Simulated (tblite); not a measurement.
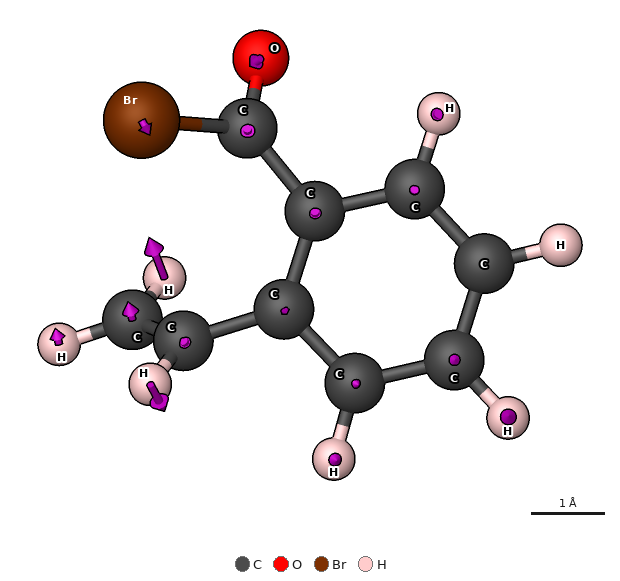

This is a relaxation of C9H7BrO. The starting structure is drawn; purple arrows show the displacements, at their true length. The two geometries are superimposed by the best rigid fit.

A ball-and-stick model, seen at a tilt.

Method: GFN2-xTB geometry optimisation, gas phase (tblite). 

Atoms of which element are displaced furthest, and by how much?

Hydrogen: up to 0.74 Å, against 0.31 Å for carbon.

What did the optimiser do to the structure, and how much energy did it gain?

An H atom moves most after the best rigid fit: 0.74 Å. By element the largest moves are H 0.74 Å, C 0.31 Å, O 0.28 Å, Br 0.25 Å. Near-neighbour distances that change, for instance: Br–C 1.908 → 2.003 Å, C–O 1.225 → 1.181 Å, C–C 1.356 → 1.327 Å, C–C 1.400 → 1.381 Å. Bond angles that change, for instance: C–C–Br 120.4° → 111.3°, C–C–O 121.9° → 130.6°, C–C–C 121.8° → 124.7°. Among other motions, torsion angles change about C–C by about 30°. Over 86 geometry steps the energy falls by 6.74 kcal/mol. The run took 0.67 s on 1 thread of Arm Neoverse V2 (shared host).
